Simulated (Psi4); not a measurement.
# SiHOF2 (SMILES O[Si](F)F) at U-mPW1B95/aug-cc-pCVDZ (density fitting)

What is the vertical electron affinity of SiHOF2 at U-mPW1B95/aug-cc-pCVDZ (density fitting)? The job is set up through a Python script.

The results are computed with Psi4 1.11.

3 further runs of the same task are left out: 1 that didn't finish, 2 set aside as unsound or not needed.

### 1 Starting point

The species is SiHOF2 (5 atoms), meant as a doublet with charge 0. As SMILES, `O[Si](F)F`. Geometry: relaxed at PBE0-D4/def2-TZVP. This is one conformer, not always the lowest.

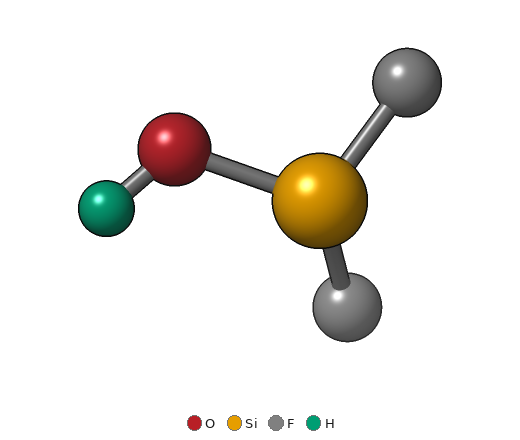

The structure, seen from a chosen angle (oxygen red, silicon amber, fluorine grey, hydrogen teal).

### 2 Energy and forces at U-mPW1B95/aug-cc-pCVDZ (density fitting)

File run.py:

```python
import psi4

psi4.set_memory(1600000000)
psi4.set_num_threads(1)
psi4.core.set_output_file('run.log', False)

m = psi4.geometry("""
0 2
O
Si 1 1.626887
F 2 1.583928 1 105.62012
F 2 1.592032 3 107.40597 1 118.49372
H 1 0.95927 2 118.48451 3 177.35451
symmetry c1
no_reorient
no_com
""")

psi4.set_options({
    'basis': 'aug-cc-pCVDZ',
    'reference': 'uks',
})

e_tot, wfn = psi4.gradient('MPW1B95', molecule=m, return_wfn=True)
print('gradient / Eh bohr^-1')
print(e_tot.np.round(6))
print(f'energy = {wfn.energy():.10f} Eh')
for k, v in sorted(psi4.core.scalar_variables().items()):
    print(f'{k:45s} {v:18.10f}')
```

Started as:

```
python run.py
```

run.log:

```text
gradient() will perform analytic gradient computation.

   => Loading Basis Set <=

    Name: AUG-CC-PCVDZ
    Role: ORBITAL
    Keyword: BASIS

         ---------------------------------------------------------
                                   SCF
                              UKS Reference
                        1 Threads,   1525 MiB Core
         ---------------------------------------------------------

  ==> Geometry <==

    Molecular point group: c1
    Full point group: C1

    Geometry (in Angstrom), charge = 0, multiplicity = 2:

       Center              X                  Y                   Z               Mass
    ------------   -----------------  -----------------  -----------------  -----------------
         O            0.306163113172     0.189342286081    -1.516057591349    15.994914619570
         SI           0.306163113172     0.189342286081     0.110829408651    27.976926534650
         F            0.306163113172    -1.336088201384     0.537314739107    18.998403162730
         F           -1.028955109155     0.843131431543     0.680553003662    18.998403162730
         H            0.267246748396     1.031590300543    -1.973553746074     1.007825032230

  Running in c1 symmetry.

  Rotational constants: A =      0.24901  B =      0.24162  C =      0.13434 [cm^-1]
  Rotational constants: A =   7465.24060  B =   7243.60365  C =   4027.49455 [MHz]
  Nuclear repulsion =  177.109291194764381

  Charge       = 0
  Multiplicity = 2
  Electrons    = 41
  Nalpha       = 21
  Nbeta        = 20

  ==> Algorithm <==

  SCF Algorithm Type is DF.
  DIIS enabled.
  MOM disabled.
  Fractional occupation disabled.
  Guess Type is SAD.
  Energy threshold   = 1.00e-08
  Density threshold  = 1.00e-08
  Integral threshold = 1.00e-12

  ==> Primary Basis <==

  Basis Set: AUG-CC-PCVDZ
    Blend: AUG-CC-PCVDZ
    Number of shells: 52
    Number of basis functions: 126
    Number of Cartesian functions: 135
    Spherical Harmonics?: true
    Max angular momentum: 2

  ==> DFT Potential <==

   => LibXC <=

    Version 7.1.2

   => Composite Functional: MPW1B95 <=

    mPW1B95 Hyb-GGA Exchange-Correlation Functional

    Deriv               =              1
    GGA                 =           TRUE
    Meta                =           TRUE

    Exchange Hybrid     =           TRUE
    MP2 Hybrid          =          FALSE

   => Exchange Functionals <=

    0.6900   mPW91 of Adamo & Barone

   => Exact (HF) Exchange <=

    0.3100               HF

   => Correlation Functionals <=

    1.0000   Becke correlation 95

   => LibXC Density Thresholds  <==

    XC_HYB_MGGA_XC_MPW1B95:  1.00E-14

   => Molecular Quadrature <=

    Radial Scheme          =       TREUTLER
    Pruning Scheme         =           NONE
    Nuclear Scheme         =       TREUTLER

    Blocking Scheme        =         OCTREE
    BS radius alpha        =              1
    Pruning alpha          =              1
    Radial Points          =             75
    Spherical Points       =            302
    Total Points           =         110225
    Total Blocks           =            876
    Max Points             =            256
    Max Functions          =            118
    Weights Tolerance      =       1.00E-15

   => Loading Basis Set <=

    Name: (AUG-CC-PCVDZ AUX)
    Role: JKFIT
    Keyword: DF_BASIS_SCF

  ==> Integral Setup <==

  DFHelper Memory: AOs need 0.047 GiB; user supplied 0.345 GiB.
  SCF_SUBTYPE=INCORE selected. In-core MEM_DF algorithm will be used.
  Using in-core AOs.

  ==> MemDFJK: Density-Fitted J/K Matrices <==

    J tasked:                   Yes
    K tasked:                   Yes
    wK tasked:                   No
    Memory [MiB]:               353
    Algorithm:                 Core
    Schwarz Cutoff:           1E-12
    Mask sparsity (%):       3.4140
    Fitting Condition:        1E-10

   => Auxiliary Basis Set <=

  Basis Set: (AUG-CC-PCVDZ AUX)
    Blend: DEF2-UNIVERSAL-JKFIT
    Number of shells: 119
    Number of basis functions: 377
    Number of Cartesian functions: 454
    Spherical Harmonics?: true
    Max angular momentum: 4

  Cached 100.0% of DFT collocation blocks in 0.772 [GiB].

  Minimum eigenvalue in the overlap matrix is 8.0056058660E-04.
  Reciprocal condition number of the overlap matrix is 1.1668655537E-04.
    Using symmetric orthogonalization.

  ==> Pre-Iterations <==

  SCF Guess: Superposition of Atomic Densities via on-the-fly atomic UHF (no occupation information).

   -------------------------
    Irrep   Nso     Nmo
   -------------------------
     A        126     126
   -------------------------
    Total     126     126
   -------------------------

  ==> Iterations <==

                           Total Energy        Delta E     RMS |[F,P]|

   @DF-UKS iter SAD:  -564.50946672751445   -5.64509e+02   0.00000e+00
   @DF-UKS iter   1:  -564.87022276698701   -3.60756e-01   6.84025e-03 ADIIS/DIIS
   @DF-UKS iter   2:  -564.48422710135071    3.85996e-01   1.04599e-02 ADIIS/DIIS
   @DF-UKS iter   3:  -565.11325853931237   -6.29031e-01   9.68621e-04 ADIIS/DIIS
   @DF-UKS iter   4:  -565.11676020717687   -3.50167e-03   5.54264e-04 ADIIS/DIIS
   @DF-UKS iter   5:  -565.11822779801651   -1.46759e-03   1.07068e-04 ADIIS/DIIS
   @DF-UKS iter   6:  -565.11828713231102   -5.93343e-05   1.53668e-05 DIIS
   @DF-UKS iter   7:  -565.11828907876293   -1.94645e-06   5.30156e-06 DIIS
   @DF-UKS iter   8:  -565.11828922451321   -1.45750e-07   3.17579e-06 DIIS
   @DF-UKS iter   9:  -565.11828928091143   -5.63982e-08   5.90847e-07 DIIS
   @DF-UKS iter  10:  -565.11828928441957   -3.50815e-09   9.90031e-08 DIIS
   @DF-UKS iter  11:  -565.11828928460591   -1.86333e-10   2.40736e-08 DIIS
   @DF-UKS iter  12:  -565.11828928461580   -9.89075e-12   5.29017e-09 DIIS
  Energy and wave function converged.

  ==> Post-Iterations <==

   Electrons on quadrature grid:
      Nalpha   =   20.9999755178 ; deviation = -2.448e-05
      Nbeta    =   19.9999758523 ; deviation = -2.415e-05
      Ntotal   =   40.9999513701 ; deviation = -4.863e-05

   @Spin Contamination Metric:   1.168174923E-03
   @S^2 Expected:                7.500000000E-01
   @S^2 Observed:                7.511681749E-01
   @S   Expected:                5.000000000E-01
   @S   Observed:                5.000000000E-01

    Orbital Energies [Eh]
    ---------------------

    Alpha Occupied:

       1A    -66.593806     2A    -24.936475     3A    -24.935974
       4A    -19.381705     5A     -5.495423     6A     -3.820796
       7A     -3.819960     8A     -3.818966     9A     -1.280852
      10A     -1.261844    11A     -1.097842    12A     -0.642041
      13A     -0.576377    14A     -0.546782    15A     -0.516064
      16A     -0.497322    17A     -0.482020    18A     -0.469095
      19A     -0.447732    20A     -0.406186    21A     -0.268344

    Alpha Virtual:

      22A     -0.013611    23A      0.014436    24A      0.018960
      25A      0.024001    26A      0.061167    27A      0.080337
      28A      0.090587    29A      0.109906    30A      0.127815
      31A      0.138654    32A      0.154308    33A      0.159952
      34A      0.170682    35A      0.206061    36A      0.218014
      37A      0.222318    38A      0.242656    39A      0.254044
      40A      0.256530    41A      0.268574    42A      0.285064
      43A      0.301693    44A      0.306118    45A      0.345357
      46A      0.368378    47A      0.395693    48A      0.420558
      49A      0.469001    50A      0.478346    51A      0.508058
      52A      0.548338    53A      0.558768    54A      0.567252
      55A      0.598578    56A      0.621934    57A      0.728176
      58A      0.762038    59A      0.802204    60A      0.831560
      61A      0.928541    62A      0.978197    63A      1.025200
      64A      1.128079    65A      1.135968    66A      1.176199
      67A      1.194975    68A      1.255279    69A      1.275812
      70A      1.319054    71A      1.333354    72A      1.352045
      73A      1.370948    74A      1.378407    75A      1.390929
      76A      1.405640    77A      1.446505    78A      1.461030
      79A      1.634442    80A      1.659277    81A      1.741719
      82A      1.861602    83A      1.916594    84A      1.922028
      85A      2.052994    86A      2.138053    87A      2.342522
      88A      2.498867    89A      2.679172    90A      2.710473
      91A      3.271571    92A      3.274391    93A      3.312078
      94A      3.342106    95A      3.795072    96A      4.441706
      97A      4.462557    98A      4.465387    99A      4.501886
     100A      4.575749   101A      4.600085   102A      4.606040
     103A      4.613117   104A      4.637142   105A      4.642035
     106A      6.491343   107A      7.013708   108A      7.133806
     109A      9.733118   110A      9.735985   111A      9.739772
     112A      9.762678   113A      9.774419   114A     11.021602
     115A     33.663704   116A     38.173464   117A     38.375081
     118A     38.806411   119A     42.095280   120A     42.159545
     121A     47.593008   122A     47.633341   123A     47.636798
     124A     47.714514   125A     48.016532   126A     48.042197

    Beta Occupied:

       1A    -66.589816     2A    -24.933802     3A    -24.933534
       4A    -19.378232     5A     -5.490286     6A     -3.817009
       7A     -3.816034     8A     -3.811674     9A     -1.274160
      10A     -1.255142    11A     -1.088891    12A     -0.632981
      13A     -0.567460    14A     -0.536937    15A     -0.504578
      16A     -0.493045    17A     -0.475199    18A     -0.465896
      19A     -0.432924    20A     -0.399677

    Beta Virtual:

      21A     -0.112713    22A     -0.007526    23A      0.023305
      24A      0.025863    25A      0.037680    26A      0.070506
      27A      0.098775    28A      0.105605    29A      0.124638
      30A      0.130039    31A      0.142295    32A      0.156649
      33A      0.165544    34A      0.173218    35A      0.206880
      36A      0.224127    37A      0.224726    38A      0.245102
      39A      0.255156    40A      0.259875    41A      0.272835
      42A      0.290671    43A      0.311662    44A      0.312348
      45A      0.353125    46A      0.376875    47A      0.402579
      48A      0.424720    49A      0.474930    50A      0.490545
      51A      0.511223    52A      0.562655    53A      0.575406
      54A      0.583600    55A      0.610504    56A      0.640992
      57A      0.741532    58A      0.772354    59A      0.813613
      60A      0.842034    61A      0.932966    62A      0.986360
      63A      1.031651    64A      1.133448    65A      1.141526
      66A      1.177245    67A      1.201606    68A      1.258402
      69A      1.282996    70A      1.321711    71A      1.337876
      72A      1.356464    73A      1.374761    74A      1.381576
      75A      1.394563    76A      1.408984    77A      1.450383
      78A      1.466890    79A      1.642689    80A      1.668301
      81A      1.751549    82A      1.864758    83A      1.919828
      84A      1.925953    85A      2.057044    86A      2.140675
      87A      2.349533    88A      2.501414    89A      2.687265
      90A      2.717942    91A      3.278054    92A      3.280981
      93A      3.316744    94A      3.346949    95A      3.797892
      96A      4.446247    97A      4.465554    98A      4.468431
      99A      4.504682   100A      4.582902   101A      4.603974
     102A      4.609879   103A      4.617814   104A      4.642185
     105A      4.645553   106A      6.508968   107A      7.022516
     108A      7.142743   109A      9.736515   110A      9.739106
     111A      9.742843   112A      9.764962   113A      9.776439
     114A     11.032353   115A     33.667575   116A     38.176705
     117A     38.379178   118A     38.808520   119A     42.098318
     120A     42.162569   121A     47.594960   122A     47.635725
     123A     47.638532   124A     47.715616   125A     48.019749
     126A     48.045329

    Final Occupation by Irrep:
              A
    DOCC [    20 ]
    SOCC [     1 ]
    NA   [    21 ]
    NB   [    20 ]

  @DF-UKS Final Energy:  -565.11828928461580

   => Energetics <=

    Nuclear Repulsion Energy =            177.1092911947643813
    One-Electron Energy =               -1136.5713000797595669
    Two-Electron Energy =                 430.0275058884735131
    DFT Exchange-Correlation Energy =     -35.6837862880941117
    Empirical Dispersion Energy =           0.0000000000000000
    VV10 Nonlocal Energy =                  0.0000000000000000
    Total Energy =                       -565.1182892846156847

  UHF NO Occupations:
  HONO-2 :   19  A 1.9999318
  HONO-1 :   20  A 1.9996026
  HONO-0 :   21  A 1.0000000
  LUNO+0 :   22  A 0.0003974
  LUNO+1 :   23  A 0.0000682
  LUNO+2 :   24  A 0.0000352
  LUNO+3 :   25  A 0.0000330

Computation Completed

Properties will be evaluated at   0.000000,   0.000000,   0.000000 [a0]

Properties computed using the SCF density matrix

 Multipole Moments:

 ------------------------------------------------------------------------------------
     Multipole            Electronic (a.u.)      Nuclear  (a.u.)        Total (a.u.)
 ------------------------------------------------------------------------------------

 L = 1.  Multiply by 2.5417464519 to convert [e a0] to [Debye]
 Dipole X            :         -0.5892732            0.9405304            0.3512573
 Dipole Y            :         -0.6639787            1.4371550            0.7731763
 Dipole Z            :          2.5580855           -3.0038956           -0.4458101
 Magnitude           :                                                    0.9591298

 ------------------------------------------------------------------------------------

	total time  =         13 seconds =       0.22 minutes

         ------------------------------------------------------------
                                   SCF GRAD
         ------------------------------------------------------------

  ==> Geometry <==

    Molecular point group: c1
    Full point group: C1

    Geometry (in Angstrom), charge = 0, multiplicity = 2:

       Center              X                  Y                   Z               Mass
    ------------   -----------------  -----------------  -----------------  -----------------
         O            0.306163113172     0.189342286081    -1.516057591349    15.994914619570
         SI           0.306163113172     0.189342286081     0.110829408651    27.976926534650
         F            0.306163113172    -1.336088201384     0.537314739107    18.998403162730
         F           -1.028955109155     0.843131431543     0.680553003662    18.998403162730
         H            0.267246748396     1.031590300543    -1.973553746074     1.007825032230

  Nuclear repulsion =  177.109291194764381

  ==> Basis Set <==

  Basis Set: AUG-CC-PCVDZ
    Blend: AUG-CC-PCVDZ
    Number of shells: 52
    Number of basis functions: 126
    Number of Cartesian functions: 135
    Spherical Harmonics?: true
    Max angular momentum: 2

  ==> DFJKGrad: Density-Fitted SCF Gradients <==

    Gradient:                    1
    J tasked:                  Yes
    K tasked:                  Yes
    wK tasked:                  No
    Integrals threads:           1
    Memory [MiB]:             1144
    Schwarz Cutoff:          1E-12
    Fitting Condition:       1E-10

   => Auxiliary Basis Set <=

  Basis Set: (AUG-CC-PCVDZ AUX)
    Blend: DEF2-UNIVERSAL-JKFIT
    Number of shells: 119
    Number of basis functions: 377
    Number of Cartesian functions: 454
    Spherical Harmonics?: true
    Max angular momentum: 4

  ==> DFT Potential <==

   => LibXC <=

    Version 7.1.2

   => Composite Functional: MPW1B95 <=

    mPW1B95 Hyb-GGA Exchange-Correlation Functional

    Deriv               =              1
    GGA                 =           TRUE
    Meta                =           TRUE

    Exchange Hybrid     =           TRUE
    MP2 Hybrid          =          FALSE

   => Exchange Functionals <=

    0.6900   mPW91 of Adamo & Barone

   => Exact (HF) Exchange <=

    0.3100               HF

   => Correlation Functionals <=

    1.0000   Becke correlation 95

   => LibXC Density Thresholds  <==

    XC_HYB_MGGA_XC_MPW1B95:  1.00E-14

   => Molecular Quadrature <=

    Radial Scheme          =       TREUTLER
    Pruning Scheme         =           NONE
    Nuclear Scheme         =       TREUTLER

    Blocking Scheme        =         OCTREE
    BS radius alpha        =              1
    Pruning alpha          =              1
    Radial Points          =             75
    Spherical Points       =            302
    Total Points           =         110225
    Total Blocks           =            876
    Max Points             =            256
    Max Functions          =            118
    Weights Tolerance      =       1.00E-15

  -Total Gradient:
     Atom            X                  Y                   Z
    ------   -----------------  -----------------  -----------------
       1        0.000964659940     0.000286237923     0.021279717071
       2       -0.023580000476    -0.016385724283    -0.006593173427
       3        0.000978170845     0.024906450111    -0.005939287426
       4        0.021971351919    -0.009668135112    -0.008739761514
       5       -0.000103966276     0.000852689783    -0.000206218144

	total time  =          2 seconds =       0.03 minutes
```

Standard output:

```text
gradient / Eh bohr^-1
[[ 0.000965  0.000286  0.02128 ]
 [-0.02358  -0.016386 -0.006593]
 [ 0.000978  0.024906 -0.005939]
 [ 0.021971 -0.009668 -0.00874 ]
 [-0.000104  0.000853 -0.000206]]
energy = -565.1182892846 Eh
CURRENT ENERGY                                   -565.1182892846
CURRENT REFERENCE ENERGY                         -565.1182892846
DD SOLVATION ENERGY                                 0.0000000000
DFT FUNCTIONAL TOTAL ENERGY                      -565.1182892846
DFT TOTAL ENERGY                                 -565.1182892846
DFT VV10 ENERGY                                     0.0000000000
DFT XC ENERGY                                     -35.6837862881
GRID ELECTRONS ALPHA                               20.9999755178
GRID ELECTRONS BETA                                19.9999758523
GRID ELECTRONS TOTAL                               40.9999513701
NUCLEAR REPULSION ENERGY                          177.1092911948
ONE-ELECTRON ENERGY                             -1136.5713000798
PCM POLARIZATION ENERGY                             0.0000000000
PE ENERGY                                           0.0000000000
SCF ITERATION ENERGY                             -565.1182892846
SCF ITERATIONS                                     12.0000000000
SCF TOTAL ENERGY                                 -565.1182892846
TWO-ELECTRON ENERGY                               430.0275058885
XC GRID RADIAL POINTS                              75.0000000000
XC GRID SPHERICAL POINTS                          302.0000000000
XC GRID TOTAL POINTS                           110225.0000000000
```

It took 16 s on 1 thread of AMD EPYC 9R45 (Zen 5), shared host; peak memory 1.1 GiB.

[end of part 1 of 2]
